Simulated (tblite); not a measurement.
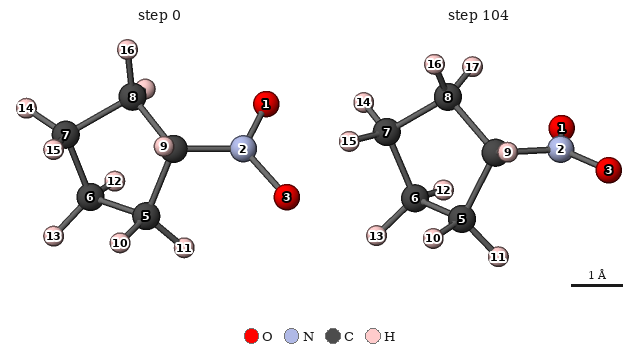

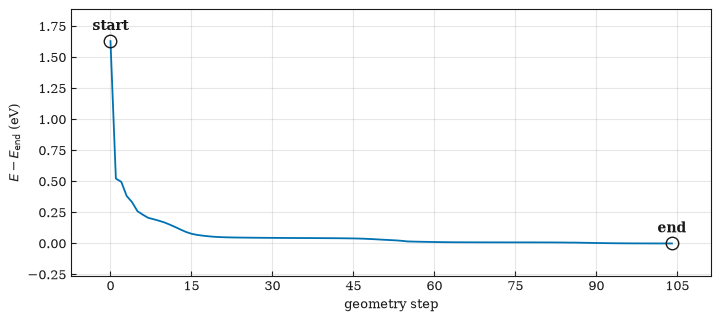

First and last geometry of a relaxation of C5H9NO2, with the history of the run. A ball-and-stick model, seen at a tilt.

Level of theory: GFN2-xTB geometry optimisation, gas phase in tblite. 

**What do the curves and the structures tell?**

It converged. The energy falls by 1.630 eV in 104 geometry steps. An O atom moves most after the best rigid fit: 0.94 Å. Largest moves by element: O 0.94 Å, H 0.79 Å, C 0.33 Å, N 0.29 Å. Near-neighbour distances that change, for instance: N–O 1.412 → 1.209 Å, C–N 1.428 → 1.482 Å, N–O 1.258 → 1.206 Å, C–C 1.484 → 1.533 Å. Among the angles between lasting bonds that change: C–C–H 102.5° → 109.6°, C–C–C 99.0° → 106.0°, N–C–H 112.5° → 105.7°. Among other motions, torsion angles change about C–C by about 35°, C–N by about 35°, C–C by about 30°.
